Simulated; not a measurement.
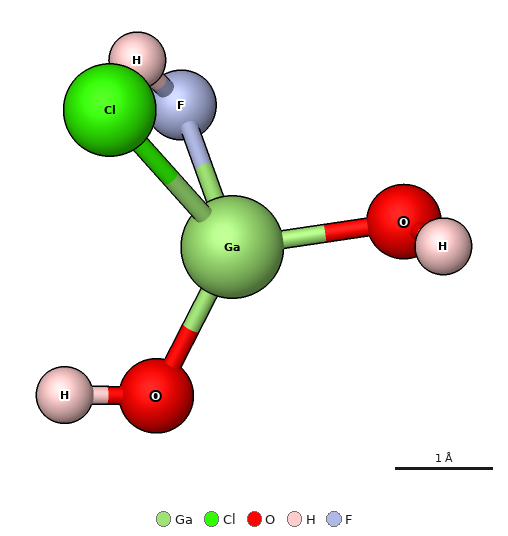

Fig. 1: The starting structure (ball-and-stick view, seen at a tilt). Sticks mark near contacts.

**Molecular dynamics, with input and output: GaH₃ClO₂F (part 1 of 3)**

System: GaH₃ClO₂F.
Method: RKS PBE/def2-SVP.

It belongs to a series of runs on one base structure; here: dynamics from the highest image of the converged band.

Input file
```yaml
crystal:
  periodic: [false, false, false]
  atoms:
    - { symbol: Ga, position_ang: [0.028622, -0.045755, -0.043623] }
    - { symbol: Cl, position_ang: [-0.053503, -0.432291, 2.170558] }
    - { symbol: O, position_ang: [1.635139, -0.007022, -0.837475] }
    - { symbol: H, position_ang: [2.012983, -0.902491, -0.914767] }
    - { symbol: O, position_ang: [-1.515496, -0.244456, -0.932084] }
    - { symbol: H, position_ang: [-2.252635, -0.398718, -0.31182] }
    - { symbol: F, position_ang: [0.042696, 1.984355, 0.727754] }
    - { symbol: H, position_ang: [0.048897, 1.55888, 1.604757] }
basis:
  gaussian: { orbitals: def2-SVP }
hamiltonian:
  xc: pbe
md:
  timestep: 0.5
  n_steps: 200
  ensemble: nve
  temperature: 300.0
  initial_velocities: maxwell_boltzmann
  seed: 2525
```

Run as:
```bash
dft run input.yaml --threads 2 --pin off --max-ram 3072MiB --backend cpu --events-out ev --progress --plain --runs-dir out
```

The program's output
```
Engine: dft, aarch64-unknown-linux-gnu
Functional definition: PBE
  parameter kappa = 0.804
  parameter beta = 0.06672455060314922
  exchange = pbe_x(kappa = kappa, mu = beta*pi^2/3)
  correlation = pbe_c(beta = beta)
1158 factors; their error is unknown
mean field evaluation 1: about -71714.4281 eV, gradient 8.9e1 eV
mean field evaluation 2: about -71613.4214 eV, gradient 2.2e2 eV
mean field evaluation 4: about -71727.0680 eV, gradient 2.1e1 eV
mean field evaluation 8: about -71727.8682 eV, gradient 2.2e-1 eV
mean field evaluation 16: about -71727.8143 eV, gradient 2.7e-4 eV
mean field -71727.81427870 eV, -2635.9485558836 hartree, gradient 4.0e-5 eV, S^2 0.000000; 0 other end points of the search recorded, 0 dependent functions left out
the calculation of the forces begins
reference -71727.81431767 eV, -2635.9485573157 hartree; 38, 38 occupied and 69, 69 virtual orbitals, 1158 factors
md step     0: t =     0.00 fs  T =   300.0 K  F+E_penalty+E_count = -71727.81427870 eV  E_kin = 0.232668 eV  conserved = -71727.58161070 eV  (27 SCF iters)
these checks for a lower state are left out or cut short: starts, cluster_reference, orbital_swaps, neighbouring_geometries, increment
1158 factors; their error is unknown
mean field -71727.81129358 eV, -2635.9484461822 hartree, gradient 5.0e-6 eV, S^2 0.000000; 0 other end points of the search recorded, 0 dependent functions left out
the calculation of the forces begins
reference -71727.81133257 eV, -2635.9484476153 hartree; 38, 38 occupied and 69, 69 virtual orbitals, 1158 factors
md step     1: t =     0.50 fs  T =   296.2 K  F+E_penalty+E_count = -71727.81129358 eV  E_kin = 0.229735 eV  conserved = -71727.58155845 eV  (29 SCF iters)
[... from here on the SCF iterations and repeated set-up lines of each step are left out, up to the last step ...]
md step     2: t =     1.00 fs  T =   286.0 K  F+E_penalty+E_count = -71727.80322818 eV  E_kin = 0.221838 eV  conserved = -71727.58139066 eV  (28 SCF iters)
md step     3: t =     1.50 fs  T =   272.8 K  F+E_penalty+E_count = -71727.79271410 eV  E_kin = 0.211538 eV  conserved = -71727.58117580 eV  (28 SCF iters)
md step     4: t =     2.00 fs  T =   260.5 K  F+E_penalty+E_count = -71727.78308204 eV  E_kin = 0.202071 eV  conserved = -71727.58101154 eV  (29 SCF iters)
md step     5: t =     2.50 fs  T =   252.6 K  F+E_penalty+E_count = -71727.77687085 eV  E_kin = 0.195895 eV  conserved = -71727.58097536 eV  (29 SCF iters)
md step     6: t =     3.00 fs  T =   249.6 K  F+E_penalty+E_count = -71727.77465442 eV  E_kin = 0.193574 eV  conserved = -71727.58108084 eV  (28 SCF iters)
md step     7: t =     3.50 fs  T =   249.6 K  F+E_penalty+E_count = -71727.77483138 eV  E_kin = 0.193560 eV  conserved = -71727.58127157 eV  (28 SCF iters)
md step     8: t =     4.00 fs  T =   248.9 K  F+E_penalty+E_count = -71727.77447009 eV  E_kin = 0.193014 eV  conserved = -71727.58145622 eV  (28 SCF iters)
md step     9: t =     4.50 fs  T =   243.9 K  F+E_penalty+E_count = -71727.77069996 eV  E_kin = 0.189144 eV  conserved = -71727.58155575 eV  (29 SCF iters)
md step    10: t =     5.00 fs  T =   232.6 K  F+E_penalty+E_count = -71727.76194234 eV  E_kin = 0.180409 eV  conserved = -71727.58153352 eV  (29 SCF iters)
md step    11: t =     5.50 fs  T =   215.5 K  F+E_penalty+E_count = -71727.74850402 eV  E_kin = 0.167102 eV  conserved = -71727.58140154 eV  (29 SCF iters)
md step    12: t =     6.00 fs  T =   195.0 K  F+E_penalty+E_count = -71727.73241181 eV  E_kin = 0.151202 eV  conserved = -71727.58121029 eV  (30 SCF iters)
md step    13: t =     6.50 fs  T =   174.8 K  F+E_penalty+E_count = -71727.71663266 eV  E_kin = 0.135603 eV  conserved = -71727.58102934 eV  (29 SCF iters)
md step    14: t =     7.00 fs  T =   158.7 K  F+E_penalty+E_count = -71727.70398826 eV  E_kin = 0.123066 eV  conserved = -71727.58092180 eV  (29 SCF iters)
md step    15: t =     7.50 fs  T =   148.6 K  F+E_penalty+E_count = -71727.69616860 eV  E_kin = 0.115248 eV  conserved = -71727.58092018 eV  (28 SCF iters)
md step    16: t =     8.00 fs  T =   144.7 K  F+E_penalty+E_count = -71727.69321663 eV  E_kin = 0.112201 eV  conserved = -71727.58101612 eV  (29 SCF iters)
md step    17: t =     8.50 fs  T =   145.0 K  F+E_penalty+E_count = -71727.69364834 eV  E_kin = 0.112480 eV  conserved = -71727.58116866 eV  (29 SCF iters)
md step    18: t =     9.00 fs  T =   146.7 K  F+E_penalty+E_count = -71727.69508914 eV  E_kin = 0.113765 eV  conserved = -71727.58132380 eV  (28 SCF iters)
md step    19: t =     9.50 fs  T =   146.6 K  F+E_penalty+E_count = -71727.69513109 eV  E_kin = 0.113699 eV  conserved = -71727.58143182 eV  (29 SCF iters)
md step    20: t =    10.00 fs  T =   142.7 K  F+E_penalty+E_count = -71727.69213323 eV  E_kin = 0.110677 eV  conserved = -71727.58145633 eV  (29 SCF iters)
md step    21: t =    10.50 fs  T =   134.6 K  F+E_penalty+E_count = -71727.68580123 eV  E_kin = 0.104421 eV  conserved = -71727.58138065 eV  (27 SCF iters)
md step    22: t =    11.00 fs  T =   124.0 K  F+E_penalty+E_count = -71727.67742673 eV  E_kin = 0.096208 eV  conserved = -71727.58121871 eV  (27 SCF iters)
md step    23: t =    11.50 fs  T =   114.2 K  F+E_penalty+E_count = -71727.66961845 eV  E_kin = 0.088592 eV  conserved = -71727.58102694 eV  (27 SCF iters)
md step    24: t =    12.00 fs  T =   108.9 K  F+E_penalty+E_count = -71727.66538553 eV  E_kin = 0.084491 eV  conserved = -71727.58089465 eV  (26 SCF iters)
md step    25: t =    12.50 fs  T =   110.7 K  F+E_penalty+E_count = -71727.66675844 eV  E_kin = 0.085859 eV  conserved = -71727.58089993 eV  (27 SCF iters)
md step    26: t =    13.00 fs  T =   119.4 K  F+E_penalty+E_count = -71727.67362576 eV  E_kin = 0.092573 eV  conserved = -71727.58105277 eV  (26 SCF iters)
md step    27: t =    13.50 fs  T =   131.9 K  F+E_penalty+E_count = -71727.68360818 eV  E_kin = 0.102331 eV  conserved = -71727.58127762 eV  (27 SCF iters)
md step    28: t =    14.00 fs  T =   144.1 K  F+E_penalty+E_count = -71727.69320484 eV  E_kin = 0.111746 eV  conserved = -71727.58145899 eV  (26 SCF iters)
md step    29: t =    14.50 fs  T =   152.2 K  F+E_penalty+E_count = -71727.69954080 eV  E_kin = 0.118027 eV  conserved = -71727.58151365 eV  (26 SCF iters)
md step    30: t =    15.00 fs  T =   155.0 K  F+E_penalty+E_count = -71727.70164987 eV  E_kin = 0.120216 eV  conserved = -71727.58143346 eV  (26 SCF iters)
md step    31: t =    15.50 fs  T =   153.9 K  F+E_penalty+E_count = -71727.70063836 eV  E_kin = 0.119362 eV  conserved = -71727.58127672 eV  (26 SCF iters)
md step    32: t =    16.00 fs  T =   151.8 K  F+E_penalty+E_count = -71727.69883201 eV  E_kin = 0.117706 eV  conserved = -71727.58112579 eV  (27 SCF iters)
md step    33: t =    16.50 fs  T =   151.5 K  F+E_penalty+E_count = -71727.69853024 eV  E_kin = 0.117488 eV  conserved = -71727.58104245 eV  (27 SCF iters)
md step    34: t =    17.00 fs  T =   154.7 K  F+E_penalty+E_count = -71727.70104600 eV  E_kin = 0.120001 eV  conserved = -71727.58104499 eV  (27 SCF iters)
md step    35: t =    17.50 fs  T =   161.5 K  F+E_penalty+E_count = -71727.70639327 eV  E_kin = 0.125280 eV  conserved = -71727.58111369 eV  (29 SCF iters)
md step    36: t =    18.00 fs  T =   170.6 K  F+E_penalty+E_count = -71727.71356005 eV  E_kin = 0.132347 eV  conserved = -71727.58121308 eV  (26 SCF iters)
md step    37: t =    18.50 fs  T =   180.2 K  F+E_penalty+E_count = -71727.72104352 eV  E_kin = 0.139731 eV  conserved = -71727.58131217 eV  (26 SCF iters)
md step    38: t =    19.00 fs  T =   188.2 K  F+E_penalty+E_count = -71727.72734281 eV  E_kin = 0.145952 eV  conserved = -71727.58139036 eV  (26 SCF iters)
md step    39: t =    19.50 fs  T =   193.2 K  F+E_penalty+E_count = -71727.73130517 eV  E_kin = 0.149874 eV  conserved = -71727.58143137 eV  (28 SCF iters)
md step    40: t =    20.00 fs  T =   194.7 K  F+E_penalty+E_count = -71727.73239483 eV  E_kin = 0.150977 eV  conserved = -71727.58141798 eV  (27 SCF iters)
md step    41: t =    20.50 fs  T =   192.9 K  F+E_penalty+E_count = -71727.73094525 eV  E_kin = 0.149606 eV  conserved = -71727.58133936 eV  (26 SCF iters)
md step    42: t =    21.00 fs  T =   189.6 K  F+E_penalty+E_count = -71727.72827699 eV  E_kin = 0.147066 eV  conserved = -71727.58121128 eV  (26 SCF iters)
md step    43: t =    21.50 fs  T =   187.4 K  F+E_penalty+E_count = -71727.72640100 eV  E_kin = 0.145312 eV  conserved = -71727.58108882 eV  (27 SCF iters)
md step    44: t =    22.00 fs  T =   188.4 K  F+E_penalty+E_count = -71727.72715846 eV  E_kin = 0.146113 eV  conserved = -71727.58104520 eV  (26 SCF iters)
md step    45: t =    22.50 fs  T =   193.4 K  F+E_penalty+E_count = -71727.73114081 eV  E_kin = 0.150023 eV  conserved = -71727.58111781 eV  (26 SCF iters)
md step    46: t =    23.00 fs  T =   201.0 K  F+E_penalty+E_count = -71727.73717083 eV  E_kin = 0.155902 eV  conserved = -71727.58126873 eV  (26 SCF iters)
md step    47: t =    23.50 fs  T =   208.2 K  F+E_penalty+E_count = -71727.74289079 eV  E_kin = 0.161484 eV  conserved = -71727.58140667 eV  (26 SCF iters)
md step    48: t =    24.00 fs  T =   212.3 K  F+E_penalty+E_count = -71727.74612452 eV  E_kin = 0.164669 eV  conserved = -71727.58145577 eV  (26 SCF iters)
md step    49: t =    24.50 fs  T =   212.3 K  F+E_penalty+E_count = -71727.74602196 eV  E_kin = 0.164616 eV  conserved = -71727.58140610 eV  (26 SCF iters)
md step    50: t =    25.00 fs  T =   208.8 K  F+E_penalty+E_count = -71727.74324458 eV  E_kin = 0.161939 eV  conserved = -71727.58130559 eV  (25 SCF iters)
md step    51: t =    25.50 fs  T =   203.8 K  F+E_penalty+E_count = -71727.73928470 eV  E_kin = 0.158072 eV  conserved = -71727.58121290 eV  (25 SCF iters)
md step    52: t =    26.00 fs  T =   199.1 K  F+E_penalty+E_count = -71727.73559162 eV  E_kin = 0.154434 eV  conserved = -71727.58115805 eV  (26 SCF iters)
md step    53: t =    26.50 fs  T =   195.9 K  F+E_penalty+E_count = -71727.73309285 eV  E_kin = 0.151956 eV  conserved = -71727.58113655 eV  (26 SCF iters)
md step    54: t =    27.00 fs  T =   194.8 K  F+E_penalty+E_count = -71727.73221714 eV  E_kin = 0.151087 eV  conserved = -71727.58113033 eV  (27 SCF iters)
md step    55: t =    27.50 fs  T =   196.0 K  F+E_penalty+E_count = -71727.73313396 eV  E_kin = 0.152004 eV  conserved = -71727.58112984 eV  (26 SCF iters)
md step    56: t =    28.00 fs  T =   199.5 K  F+E_penalty+E_count = -71727.73588385 eV  E_kin = 0.154743 eV  conserved = -71727.58114119 eV  (26 SCF iters)
md step    57: t =    28.50 fs  T =   205.2 K  F+E_penalty+E_count = -71727.74028931 eV  E_kin = 0.159112 eV  conserved = -71727.58117688 eV  (27 SCF iters)
md step    58: t =    29.00 fs  T =   212.2 K  F+E_penalty+E_count = -71727.74577634 eV  E_kin = 0.164536 eV  conserved = -71727.58124025 eV  (26 SCF iters)
md step    59: t =    29.50 fs  T =   219.2 K  F+E_penalty+E_count = -71727.75133705 eV  E_kin = 0.170022 eV  conserved = -71727.58131467 eV  (26 SCF iters)
md step    60: t =    30.00 fs  T =   224.9 K  F+E_penalty+E_count = -71727.75579177 eV  E_kin = 0.174426 eV  conserved = -71727.58136592 eV  (25 SCF iters)
md step    61: t =    30.50 fs  T =   228.2 K  F+E_penalty+E_count = -71727.75830846 eV  E_kin = 0.176948 eV  conserved = -71727.58136015 eV  (28 SCF iters)
md step    62: t =    31.00 fs  T =   229.0 K  F+E_penalty+E_count = -71727.75890720 eV  E_kin = 0.177618 eV  conserved = -71727.58128945 eV  (26 SCF iters)
md step    63: t =    31.50 fs  T =   228.7 K  F+E_penalty+E_count = -71727.75857640 eV  E_kin = 0.177391 eV  conserved = -71727.58118528 eV  (26 SCF iters)
md step    64: t =    32.00 fs  T =   229.1 K  F+E_penalty+E_count = -71727.75881118 eV  E_kin = 0.177708 eV  conserved = -71727.58110325 eV  (26 SCF iters)
md step    65: t =    32.50 fs  T =   231.7 K  F+E_penalty+E_count = -71727.76079979 eV  E_kin = 0.179713 eV  conserved = -71727.58108665 eV  (26 SCF iters)
md step    66: t =    33.00 fs  T =   236.8 K  F+E_penalty+E_count = -71727.76478207 eV  E_kin = 0.183642 eV  conserved = -71727.58114033 eV  (25 SCF iters)
md step    67: t =    33.50 fs  T =   243.3 K  F+E_penalty+E_count = -71727.76995613 eV  E_kin = 0.188720 eV  conserved = -71727.58123637 eV  (25 SCF iters)
md step    68: t =    34.00 fs  T =   249.5 K  F+E_penalty+E_count = -71727.77487172 eV  E_kin = 0.193534 eV  conserved = -71727.58133813 eV  (25 SCF iters)
md step    69: t =    34.50 fs  T =   253.5 K  F+E_penalty+E_count = -71727.77798945 eV  E_kin = 0.196575 eV  conserved = -71727.58141419 eV  (25 SCF iters)
md step    70: t =    35.00 fs  T =   253.7 K  F+E_penalty+E_count = -71727.77818088 eV  E_kin = 0.196739 eV  conserved = -71727.58144172 eV  (27 SCF iters)
md step    71: t =    35.50 fs  T =   249.7 K  F+E_penalty+E_count = -71727.77509782 eV  E_kin = 0.193689 eV  conserved = -71727.58140914 eV  (26 SCF iters)
md step    72: t =    36.00 fs  T =   242.5 K  F+E_penalty+E_count = -71727.76935605 eV  E_kin = 0.188035 eV  conserved = -71727.58132113 eV  (26 SCF iters)
md step    73: t =    36.50 fs  T =   233.7 K  F+E_penalty+E_count = -71727.76244605 eV  E_kin = 0.181243 eV  conserved = -71727.58120258 eV  (29 SCF iters)
md step    74: t =    37.00 fs  T =   225.9 K  F+E_penalty+E_count = -71727.75632983 eV  E_kin = 0.175238 eV  conserved = -71727.58109215 eV  (29 SCF iters)
md step    75: t =    37.50 fs  T =   221.5 K  F+E_penalty+E_count = -71727.75281921 eV  E_kin = 0.171789 eV  conserved = -71727.58103021 eV  (29 SCF iters)
md step    76: t =    38.00 fs  T =   221.6 K  F+E_penalty+E_count = -71727.75292924 eV  E_kin = 0.171884 eV  conserved = -71727.58104542 eV  (29 SCF iters)
md step    77: t =    38.50 fs  T =   226.0 K  F+E_penalty+E_count = -71727.75642372 eV  E_kin = 0.175280 eV  conserved = -71727.58114396 eV  (28 SCF iters)
md step    78: t =    39.00 fs  T =   232.6 K  F+E_penalty+E_count = -71727.76172699 eV  E_kin = 0.180424 eV  conserved = -71727.58130336 eV  (27 SCF iters)
md step    79: t =    39.50 fs  T =   238.3 K  F+E_penalty+E_count = -71727.76629771 eV  E_kin = 0.184825 eV  conserved = -71727.58147274 eV  (27 SCF iters)
md step    80: t =    40.00 fs  T =   239.7 K  F+E_penalty+E_count = -71727.76744720 eV  E_kin = 0.185863 eV  conserved = -71727.58158396 eV  (27 SCF iters)
md step    81: t =    40.50 fs  T =   234.5 K  F+E_penalty+E_count = -71727.76341246 eV  E_kin = 0.181837 eV  conserved = -71727.58157579 eV  (29 SCF iters)
md step    82: t =    41.00 fs  T =   222.9 K  F+E_penalty+E_count = -71727.75428779 eV  E_kin = 0.172858 eV  conserved = -71727.58142992 eV  (28 SCF iters)
md step    83: t =    41.50 fs  T =   207.7 K  F+E_penalty+E_count = -71727.74228065 eV  E_kin = 0.161084 eV  conserved = -71727.58119630 eV  (26 SCF iters)
md step    84: t =    42.00 fs  T =   193.3 K  F+E_penalty+E_count = -71727.73092401 eV  E_kin = 0.149941 eV  conserved = -71727.58098322 eV  (26 SCF iters)
md step    85: t =    42.50 fs  T =   183.8 K  F+E_penalty+E_count = -71727.72343057 eV  E_kin = 0.142530 eV  conserved = -71727.58090026 eV  (26 SCF iters)
md step    86: t =    43.00 fs  T =   180.6 K  F+E_penalty+E_count = -71727.72104839 eV  E_kin = 0.140060 eV  conserved = -71727.58098805 eV  (27 SCF iters)
md step    87: t =    43.50 fs  T =   182.1 K  F+E_penalty+E_count = -71727.72244894 eV  E_kin = 0.141257 eV  conserved = -71727.58119172 eV  (27 SCF iters)
md step    88: t =    44.00 fs  T =   184.6 K  F+E_penalty+E_count = -71727.72453809 eV  E_kin = 0.143138 eV  conserved = -71727.58139987 eV  (27 SCF iters)
md step    89: t =    44.50 fs  T =   183.9 K  F+E_penalty+E_count = -71727.72412585 eV  E_kin = 0.142612 eV  conserved = -71727.58151423 eV  (27 SCF iters)
md step    90: t =    45.00 fs  T =   177.9 K  F+E_penalty+E_count = -71727.71943476 eV  E_kin = 0.137939 eV  conserved = -71727.58149559 eV  (27 SCF iters)
md step    91: t =    45.50 fs  T =   166.8 K  F+E_penalty+E_count = -71727.71073709 eV  E_kin = 0.129371 eV  conserved = -71727.58136648 eV  (27 SCF iters)
md step    92: t =    46.00 fs  T =   153.3 K  F+E_penalty+E_count = -71727.70004131 eV  E_kin = 0.118856 eV  conserved = -71727.58118581 eV  (27 SCF iters)
md step    93: t =    46.50 fs  T =   140.8 K  F+E_penalty+E_count = -71727.69018842 eV  E_kin = 0.109169 eV  conserved = -71727.58101937 eV  (27 SCF iters)
md step    94: t =    47.00 fs  T =   132.7 K  F+E_penalty+E_count = -71727.68381417 eV  E_kin = 0.102895 eV  conserved = -71727.58091882 eV  (27 SCF iters)
md step    95: t =    47.50 fs  T =   131.0 K  F+E_penalty+E_count = -71727.68251637 eV  E_kin = 0.101605 eV  conserved = -71727.58091172 eV  (27 SCF iters)
md step    96: t =    48.00 fs  T =   135.9 K  F+E_penalty+E_count = -71727.68640523 eV  E_kin = 0.105407 eV  conserved = -71727.58099852 eV  (27 SCF iters)
md step    97: t =    48.50 fs  T =   145.6 K  F+E_penalty+E_count = -71727.69409599 eV  E_kin = 0.112942 eV  conserved = -71727.58115349 eV  (27 SCF iters)
md step    98: t =    49.00 fs  T =   157.1 K  F+E_penalty+E_count = -71727.70313141 eV  E_kin = 0.121803 eV  conserved = -71727.58132876 eV  (28 SCF iters)
md step    99: t =    49.50 fs  T =   166.7 K  F+E_penalty+E_count = -71727.71075860 eV  E_kin = 0.129295 eV  conserved = -71727.58146348 eV  (28 SCF iters)
md step   100: t =    50.00 fs  T =   172.0 K  F+E_penalty+E_count = -71727.71489775 eV  E_kin = 0.133397 eV  conserved = -71727.58150080 eV  (27 SCF iters)
md step   101: t =    50.50 fs  T =   172.3 K  F+E_penalty+E_count = -71727.71502057 eV  E_kin = 0.133608 eV  conserved = -71727.58141249 eV  (27 SCF iters)
md step   102: t =    51.00 fs  T =   169.3 K  F+E_penalty+E_count = -71727.71255317 eV  E_kin = 0.131330 eV  conserved = -71727.58122326 eV  (27 SCF iters)
md step   103: t =    51.50 fs  T =   166.9 K  F+E_penalty+E_count = -71727.71044886 eV  E_kin = 0.129432 eV  conserved = -71727.58101642 eV  (28 SCF iters)
md step   104: t =    52.00 fs  T =   168.9 K  F+E_penalty+E_count = -71727.71188221 eV  E_kin = 0.130979 eV  conserved = -71727.58090307 eV  (27 SCF iters)
md step   105: t =    52.50 fs  T =   177.4 K  F+E_penalty+E_count = -71727.71857248 eV  E_kin = 0.137616 eV  conserved = -71727.58095605 eV  (27 SCF iters)
md step   106: t =    53.00 fs  T =   191.5 K  F+E_penalty+E_count = -71727.72970777 eV  E_kin = 0.148551 eV  conserved = -71727.58115670 eV  (27 SCF iters)
md step   107: t =    53.50 fs  T =   207.4 K  F+E_penalty+E_count = -71727.74224300 eV  E_kin = 0.160841 eV  conserved = -71727.58140185 eV  (27 SCF iters)
```

Cost: the PBE/def2-SVP dynamics run behind this (8 atoms in its input) took 5.9 min on 2 threads of Arm Neoverse V1, with a peak memory of 0.15 GiB. The host was shared, so the time is rough. The program was a development build.
